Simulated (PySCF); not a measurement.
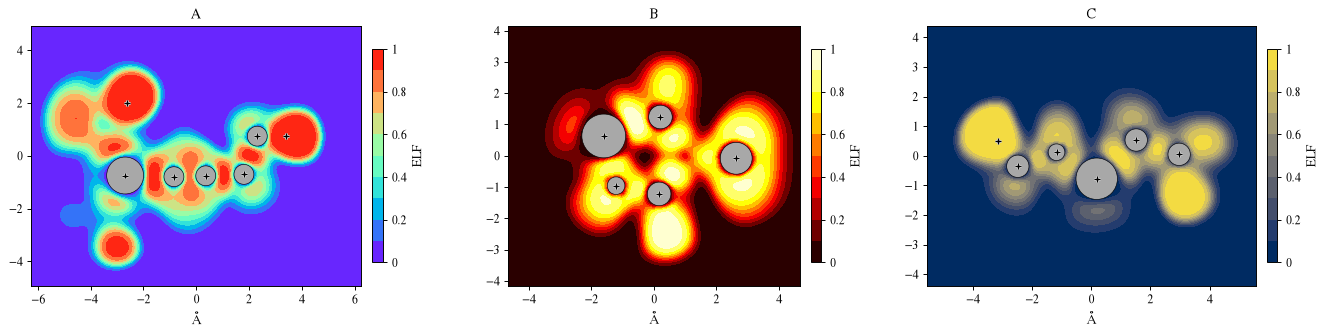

The electron localisation function of 3 systems, each on a plane through atoms (crosses mark nuclei in the plane; grey discs cover the cores).

The calculation used PySCF, PBE0/pcSseg-1, SCF density, gas phase, non-relativistic.

System 1: C$_{6}$H$_{13}$PSi, the plane of atoms C2, C3 and C4. Geometry: GFN2-xTB.

```xyz
21

C    -2.1423    1.8923    0.2613
C    -2.8062    0.5674   -0.0912
C    -2.0089   -0.1989   -1.1545
C    -0.7053   -0.5885   -0.6591
C     0.3726   -0.9226   -0.2310
Si    2.0238   -1.3416    0.4897
C     3.3741   -1.1419   -0.8360
P     2.5443    0.0160    2.2170
H    -2.1029    2.5445   -0.6091
H    -2.6965    2.4021    1.0460
H    -1.1255    1.7217    0.6092
H    -2.8896   -0.0501    0.8056
H    -3.8144    0.7487   -0.4710
H    -1.8794    0.4286   -2.0414
H    -2.5548   -1.0994   -1.4513
H     1.9723   -2.7159    1.0152
H     3.1958   -1.8060   -1.6754
H     4.3531   -1.3749   -0.4266
H     3.4089   -0.1253   -1.2183
H     2.1553    1.1819    1.5824
H     1.3168   -0.1211    2.8380
```

System 2: C$_{3}$H$_{10}$OSi$_{2}$, the plane of atoms C1, O2 and Si3. Geometry: GFN2-xTB.

```xyz
16

C     2.9361    0.5981   -0.2949
O     1.5598    0.4245   -0.3913
Si    0.6410   -0.5743    0.5029
C    -1.0695   -0.2480   -0.1739
C    -2.2494   -0.9078    0.5614
Si   -2.2974    0.9677    0.5927
H     3.2282    1.4003   -0.9739
H     3.2268    0.8655    0.7241
H     3.4634   -0.3179   -0.5742
H     0.7559   -0.2459    1.9321
H     1.0777   -1.9712    0.3441
H    -1.1310   -0.3386   -1.2531
H    -1.9900   -1.4568    1.4558
H    -2.9378   -1.4688   -0.0561
H    -3.2481    1.6279   -0.2880
H    -1.9732    1.6542    1.8304
```

System 3: C$_{3}$H$_{7}$ClOSi, the plane of atoms O4, Si5 and C6. Geometry: GFN2-xTB.

```yaml
atoms:
  - { symbol: Cl, position_ang: [-2.0266, -1.5420, -0.9046] }
  - { symbol: C, position_ang: [-0.8231, -0.6798, 0.0885] }
  - { symbol: C, position_ang: [-1.0855, 0.8268, 0.0320] }
  - { symbol: O, position_ang: [0.0597, 1.4903, 0.4972] }
  - { symbol: Si, position_ang: [1.4542, 0.6480, 0.3303] }
  - { symbol: C, position_ang: [0.6045, -0.9147, -0.3685] }
  - { symbol: H, position_ang: [-0.9579, -1.0351, 1.1129] }
  - { symbol: H, position_ang: [-1.9327, 1.1162, 0.6592] }
  - { symbol: H, position_ang: [-1.2901, 1.1344, -0.9994] }
  - { symbol: H, position_ang: [2.0393, 0.4588, 1.6515] }
  - { symbol: H, position_ang: [2.3246, 1.2943, -0.6438] }
  - { symbol: H, position_ang: [0.6502, -0.9252, -1.4575] }
  - { symbol: H, position_ang: [0.9791, -1.8715, -0.0154] }
```

Which map belongs to which system?

Answer. Panel A is system 1, C$_{6}$H$_{13}$PSi: the plane holds C, Si and H. C–C (1.21 Å): the ELF peaks at about 0.85 between the atoms; a multiple bond. Panel B is system 3, C$_{3}$H$_{7}$ClOSi: the plane holds Cl, C, O and Si. C–O (1.40 Å): the ELF peaks at about 0.85 between the atoms, as expected for a polar covalent bond. Panel C is system 2, C$_{3}$H$_{10}$OSi$_{2}$: the plane holds C, O, Si and H. C–O (1.39 Å): the ELF peaks at about 0.85 between the atoms (a polar covalent bond).

Cost: 3 timed runs behind this (PBE0/pcSseg-1 NMR shielding; inputs of 13 to 21 atoms) needed 70 s to 3.1 min of wall time each, on one thread of Intel Xeon at 2.5 GHz. The hosts were shared with other jobs, which can slow a run.
